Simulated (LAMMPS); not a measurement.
## Geometry relaxation of Li$_{2}$ICl

System: Li$_{2}$ICl (4 atoms in the cell).
Method: classical potential ffield.eim (style eim) (LAMMPS 22 Jul 2025 update 4).

The structure was built on a prototype by a generator; it need not be a known phase. The geometry comes from this level: r2SCAN.

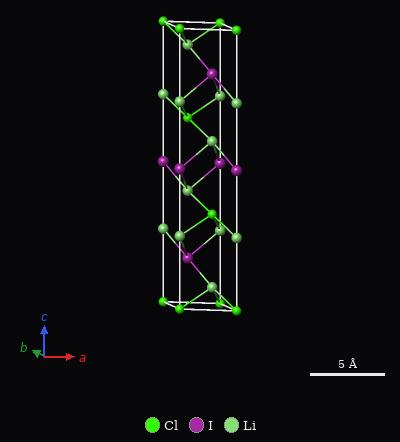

The structure as given in the input (ball-and-stick view of the cell 3 times as large as that of the calculation, set on its symmetry axes, seen slightly off an axis).

### Input file
```
units metal
boundary p p p
atom_style charge
read_data data.lmp
pair_style eim
pair_coeff * * Cl Id Li ffield.eim Cl Id Li
thermo_style custom step pe press pxx pyy pzz pyz pxz pxy vol fmax
thermo_modify format float %.8f
dump 1 all custom 10 dump.lmp id type x y z fx fy fz
dump_modify 1 sort id format float %.8f
thermo 10
fix 1 all box/relax tri 0.0 vmax 0.001
min_style cg
minimize 0.0 1.0e-6 400 4000
minimize 0.0 1.0e-6 400 4000
unfix 1
undump 1
write_dump all custom end.lmp id type x y z modify sort id format float %.8f
run 0
```

### File data.lmp
```
crystal

4 atoms
3 atom types

0.0 6.82325453 xlo xhi
0.0 3.80893270 ylo yhi
0.0 3.39481544 zlo zhi
5.66116897 5.66116897 1.72719322 xy xz yz

Masses

1 35.4500
2 126.9045
3 6.9400

Atoms

1 1 0.0 0.00000000 0.00000000 0.00000000
2 2 0.0 9.07279623 2.76806296 1.69740772
3 3 0.0 4.72216939 1.44070933 0.88345936
4 3 0.0 13.42342308 4.09541659 2.51135608
```

Command:
```bash
lmp -in in.lmp -log none -nocite
```

### Output
```
using 1 OpenMP thread(s) per MPI task
Reading data file ...
  triclinic box = (0 0 0) to (6.8232545 3.8089327 3.3948154) with tilt (5.661169 5.661169 1.7271932)
WARNING: Triclinic box skew is large. LAMMPS will run inefficiently. (src/src/domain.cpp:221)
  1 by 1 by 1 MPI processor grid
  reading atoms ...
  4 atoms
  read_data CPU = 0.001 seconds
Neighbor list info ...
  max neighbors/atom: 2000, page size: 100000
  master list distance cutoff = 10.177
  ghost atom cutoff = 10.177
  binsize = 5.0885, bins = 4 2 1
  1 neighbor lists, perpetual/occasional/extra = 1 0 0
  (1) pair eim, perpetual
      attributes: half, newton on
      pair build: half/bin/atomonly/newton/tri
      stencil: half/bin/3d/tri
      bin: standard
Setting up cg style minimization ...
  Unit style    : metal
  Current step  : 0
WARNING: Energy due to 6 extra global DOFs will be included in minimizer energies
 (src/src/min.cpp:222)
Per MPI rank memory allocation (min/avg/max) = 4.635 | 4.635 | 4.635 Mbytes
   Step         PotEng         Press           Pxx            Pyy            Pzz            Pyz            Pxz            Pxy           Volume          Fmax
         0  -11.36240537 198492.33464936 206175.13175091 195008.49829923 194293.37389793 702.80612174 2303.56297531 3756.54818832 88.22893564 2.78914678
        10  -11.59589844 98999.01896516 87939.39569932 99280.98151773 109776.67967842 660.27339514 16759.11444272 21231.93093362 90.78437694 1.52058102
        20  -11.69226939 26495.37732590 18654.21989318 27685.69399146 33146.21809306 5992.86666152 13029.32565409 14641.22778268 93.12133148 0.74314221
        30  -11.71998960 -1049.23847103 -790.35359817 -675.06532636 -1682.29648857 2014.55676482 -114.90106083 -99.41021682 93.79298161 0.43857605
        40  -11.74190272 -689.47203249 -367.13548106 -2851.62563616 1150.34501976 1071.13786950 2631.42024566 -2401.92049653 92.63127989 0.13822945
        50  -11.74451104 9.02848057 16.76646097 218.38738087 -208.06840014 -125.00303281 -368.79529284 134.52246585 92.16796728 0.01114401
        58  -11.74452527 -27.54505730 164.72459640 -80.23377573 -167.12599259 24.11414046 -164.81425973 -276.83707802 92.14135155 0.00312927
Loop time of 0.00377157 on 1 procs for 58 steps with 4 atoms

100.0% CPU use with 1 MPI tasks x 1 OpenMP threads

Minimization stats:
  Stopping criterion = linesearch alpha is zero
  Energy initial, next-to-last, final =
     -11.3624053700741  -11.7445252732549  -11.7445252732549
  Force two-norm initial, final = 19.40257 0.037343161
  Force max component initial, final = 11.353688 0.028069358
  Final line search alpha, max atom move = 7.5137555e-06 2.1090629e-07
  Iterations, force evaluations = 58 96

MPI task timing breakdown:
Section |  min time  |  avg time  |  max time  |%varavg| %total
---------------------------------------------------------------
Pair    | 0.0019556  | 0.0019556  | 0.0019556  |   0.0 | 51.85
Neigh   | 0          | 0          | 0          |   0.0 |  0.00
Comm    | 0.00039911 | 0.00039911 | 0.00039911 |   0.0 | 10.58
Output  | 0.00018875 | 0.00018875 | 0.00018875 |   0.0 |  5.00
Modify  | 0          | 0          | 0          |   0.0 |  0.00
Other   |            | 0.001228   |            |       | 32.56

Nlocal:              4 ave           4 max           4 min
Histogram: 1 0 0 0 0 0 0 0 0 0
Nghost:           1241 ave        1241 max        1241 min
Histogram: 1 0 0 0 0 0 0 0 0 0
Neighs:            324 ave         324 max         324 min
Histogram: 1 0 0 0 0 0 0 0 0 0

Total # of neighbors = 324
Ave neighs/atom = 81
Neighbor list builds = 0
Dangerous builds = 0
Setting up cg style minimization ...
  Unit style    : metal
  Current step  : 58
WARNING: Energy due to 6 extra global DOFs will be included in minimizer energies
 (src/src/min.cpp:222)
Per MPI rank memory allocation (min/avg/max) = 5.885 | 5.885 | 5.885 Mbytes
   Step         PotEng         Press           Pxx            Pyy            Pzz            Pyz            Pxz            Pxy           Volume          Fmax
        58  -11.74452527 -27.54505730 164.72459641 -80.23377573 -167.12599258 24.11414046 -164.81425973 -276.83707802 92.14135155 0.00312927
        60  -11.74452737 -1.74683572 -9.07736770 -5.78516057 9.62202110 -11.49314064 23.61909048 25.88376525 92.14020352 0.00159468
        70  -11.74452784 -2.91039061 2.28732412 -15.75498314 4.73648721 3.00854529 17.50687788 -7.64364840 92.13600824 0.00045443
        80  -11.74452796 -2.08277772 15.29332797 -6.02821078 -15.51345037 1.42440250 -14.69597598 -20.86642342 92.13546014 0.00064954
Loop time of 0.00218523 on 1 procs for 22 steps with 4 atoms

49.4% CPU use with 1 MPI tasks x 1 OpenMP threads

Minimization stats:
  Stopping criterion = linesearch alpha is zero
  Energy initial, next-to-last, final =
     -11.7445252732549  -11.7445279639256  -11.7445279639256
  Force two-norm initial, final = 0.037765333 0.0032243327
  Force max component initial, final = 0.02838813 0.0021397005
  Final line search alpha, max atom move = 0.00095263167 2.0383465e-06
  Iterations, force evaluations = 22 59

MPI task timing breakdown:
Section |  min time  |  avg time  |  max time  |%varavg| %total
---------------------------------------------------------------
Pair    | 0.0011023  | 0.0011023  | 0.0011023  |   0.0 | 50.44
Neigh   | 0          | 0          | 0          |   0.0 |  0.00
Comm    | 0.00024647 | 0.00024647 | 0.00024647 |   0.0 | 11.28
Output  | 7.2003e-05 | 7.2003e-05 | 7.2003e-05 |   0.0 |  3.29
Modify  | 0          | 0          | 0          |   0.0 |  0.00
Other   |            | 0.0007644  |            |       | 34.98

Nlocal:              4 ave           4 max           4 min
Histogram: 1 0 0 0 0 0 0 0 0 0
Nghost:           1241 ave        1241 max        1241 min
Histogram: 1 0 0 0 0 0 0 0 0 0
Neighs:            312 ave         312 max         312 min
Histogram: 1 0 0 0 0 0 0 0 0 0

Total # of neighbors = 312
Ave neighs/atom = 78
Neighbor list builds = 0
Dangerous builds = 0
WARNING: No fixes with time integration, atoms won't move
Setting up Verlet run ...
  Unit style    : metal
  Current step  : 80
  Time step     : 0.001
Per MPI rank memory allocation (min/avg/max) = 3.51 | 3.51 | 3.51 Mbytes
   Step         PotEng         Press           Pxx            Pyy            Pzz            Pyz            Pxz            Pxy           Volume          Fmax
        80  -11.74452796 -2.08277772 15.29332798 -6.02821077 -15.51345037 1.42440250 -14.69597598 -20.86642342 92.13546014 0.00064954
Loop time of 1.294e-06 on 1 procs for 0 steps with 4 atoms

77.3% CPU use with 1 MPI tasks x 1 OpenMP threads

MPI task timing breakdown:
Section |  min time  |  avg time  |  max time  |%varavg| %total
---------------------------------------------------------------
Pair    | 0          | 0          | 0          |   0.0 |  0.00
Neigh   | 0          | 0          | 0          |   0.0 |  0.00
Comm    | 0          | 0          | 0          |   0.0 |  0.00
Output  | 0          | 0          | 0          |   0.0 |  0.00
Modify  | 0          | 0          | 0          |   0.0 |  0.00
Other   |            | 1.294e-06  |            |       |100.00

Nlocal:              4 ave           4 max           4 min
Histogram: 1 0 0 0 0 0 0 0 0 0
Nghost:           1241 ave        1241 max        1241 min
Histogram: 1 0 0 0 0 0 0 0 0 0
Neighs:            312 ave         312 max         312 min
Histogram: 1 0 0 0 0 0 0 0 0 0

Total # of neighbors = 312
Ave neighs/atom = 78
Neighbor list builds = 0
Dangerous builds = 0
```

### Trajectory as extended XYZ (Å, eV, eV/Å), 10 frames, from step=0 to step=80
```
4
Lattice="6.8233 0.0000 0.0000 5.6612 3.8089 0.0000 5.6612 1.7272 3.3948" Properties=species:S:1:pos:R:3:forces:R:3 step=0 energy=-11.36241 pressure_GPa=19.85
Cl    0.0000    0.0000    0.0000    0.0000   0.0000   0.0000
I     9.0728    2.7681    1.6974    0.0000   0.0000   0.0000
Li    4.7222    1.4407    0.8835    2.7891   0.8510   0.5218
Li   13.4234    4.0954    2.5114   -2.7891  -0.8510  -0.5218
4
Lattice="6.8865 0.0000 0.0000 5.6737 3.8451 0.0000 5.6718 1.7272 3.4285" Properties=species:S:1:pos:R:3:forces:R:3 step=10 energy=-11.59590 pressure_GPa=9.90
Cl   -0.0316   -0.0181   -0.0168    0.0000   0.0000   0.0000
I     9.0844    2.7681    1.6974    0.0000   0.0000   0.0000
Li    4.7155    1.4330    0.8761    1.5206   0.7390   0.5454
Li   13.4532    4.1032    2.5188   -1.5206  -0.7390  -0.5454
4
Lattice="6.9345 0.0000 0.0000 5.7085 3.8784 0.0000 5.7042 1.7295 3.4624" Properties=species:S:1:pos:R:3:forces:R:3 step=20 energy=-11.69227 pressure_GPa=2.65
Cl   -0.0556   -0.0348   -0.0338    0.0000   0.0000   0.0000
I     9.1180    2.7692    1.6974    0.0000   0.0000   0.0000
Li    4.7243    1.4271    0.8691    0.7431   0.3868   0.3348
Li   13.5116    4.1113    2.5257   -0.7431  -0.3868  -0.3348
4
Lattice="6.9464 0.0000 0.0000 5.7506 3.8912 0.0000 5.7507 1.7554 3.4700" Properties=species:S:1:pos:R:3:forces:R:3 step=30 energy=-11.71999 pressure_GPa=-0.10
Cl   -0.0616   -0.0411   -0.0376    0.0000   0.0000   0.0000
I     9.1623    2.7821    1.6974    0.0000   0.0000   0.0000
Li    4.7553    1.4342    0.8700    0.4386   0.1191   0.0781
Li   13.5692    4.1301    2.5248   -0.4386  -0.1191  -0.0781
4
Lattice="6.9149 0.0000 0.0000 5.7314 3.8780 0.0000 5.7215 1.7558 3.4544" Properties=species:S:1:pos:R:3:forces:R:3 step=40 energy=-11.74190 pressure_GPa=-0.07
Cl   -0.0458   -0.0345   -0.0298    0.0000   0.0000   0.0000
I     9.1381    2.7824    1.6974    0.0000   0.0000   0.0000
Li    4.7834    1.4473    0.8794    0.1382   0.0103   0.0579
Li   13.4927    4.1175    2.5154   -0.1382  -0.0103  -0.0579
4
Lattice="6.9020 0.0000 0.0000 5.7138 3.8704 0.0000 5.7146 1.7533 3.4503" Properties=species:S:1:pos:R:3:forces:R:3 step=50 energy=-11.74451 pressure_GPa=0.00
Cl   -0.0394   -0.0307   -0.0277    0.0000   0.0000   0.0000
I     9.1259    2.7811    1.6974    0.0000   0.0000   0.0000
Li    4.7937    1.4522    0.8826    0.0111   0.0047  -0.0037
Li   13.4580    4.1100    2.5123   -0.0111  -0.0047   0.0037
4
Lattice="6.9007 0.0000 0.0000 5.7138 3.8701 0.0000 5.7136 1.7530 3.4501" Properties=species:S:1:pos:R:3:forces:R:3 step=58 energy=-11.74453 pressure_GPa=-0.00
Cl   -0.0387   -0.0306   -0.0276    0.0000   0.0000   0.0000
I     9.1253    2.7810    1.6974    0.0000   0.0000   0.0000
Li    4.7946    1.4525    0.8826    0.0030  -0.0031  -0.0030
Li   13.4560    4.1095    2.5122   -0.0030   0.0031   0.0030
4
Lattice="6.9009 0.0000 0.0000 5.7133 3.8701 0.0000 5.7131 1.7530 3.4500" Properties=species:S:1:pos:R:3:forces:R:3 step=60 energy=-11.74453 pressure_GPa=-0.00
Cl   18.2885    5.5925    3.4224    0.0000   0.0000   0.0000
I     9.1248    2.7810    1.6974    0.0000   0.0000   0.0000
Li    4.7943    1.4525    0.8826    0.0016   0.0004  -0.0004
Li   13.4553    4.1094    2.5122   -0.0016  -0.0004   0.0004
4
Lattice="6.9008 0.0000 0.0000 5.7133 3.8700 0.0000 5.7131 1.7529 3.4500" Properties=species:S:1:pos:R:3:forces:R:3 step=70 energy=-11.74453 pressure_GPa=-0.00
Cl   18.2884    5.5924    3.4224    0.0000   0.0000   0.0000
I     9.1248    2.7809    1.6974    0.0000   0.0000   0.0000
Li    4.7945    1.4525    0.8825    0.0003  -0.0003  -0.0005
Li   13.4551    4.1094    2.5123   -0.0003   0.0003   0.0005
4
Lattice="6.9007 0.0000 0.0000 5.7133 3.8700 0.0000 5.7132 1.7529 3.4501" Properties=species:S:1:pos:R:3:forces:R:3 step=80 energy=-11.74453 pressure_GPa=-0.00
Cl   18.2885    5.5923    3.4224    0.0000   0.0000   0.0000
I     9.1249    2.7809    1.6974    0.0000   0.0000   0.0000
Li    4.7946    1.4524    0.8824    0.0002  -0.0004  -0.0006
Li   13.4551    4.1094    2.5124   -0.0002   0.0004   0.0006
```

### Key numbers

```tsv
quantity	value
outcome	converged
space group (tolerance 0.01 Å)	R-3m (166)
potential energy	−11.7445 eV
pressure	0.00 GPa
final volume	92.14 Å³
final cell	a = 6.901 Å, b = 6.901 Å, c = 6.900 Å, α = 34.11°, β = 34.11°, γ = 34.11°
hardware	1 thread of Arm Neoverse V1, 24 GiB of memory available, shared host
peak memory	0.039 GiB
```

Timing: the LAMMPS run behind this (4 atoms in its input) took 0.14 s on one thread of Arm Neoverse V1. The machine was shared with other jobs, which can slow a run.
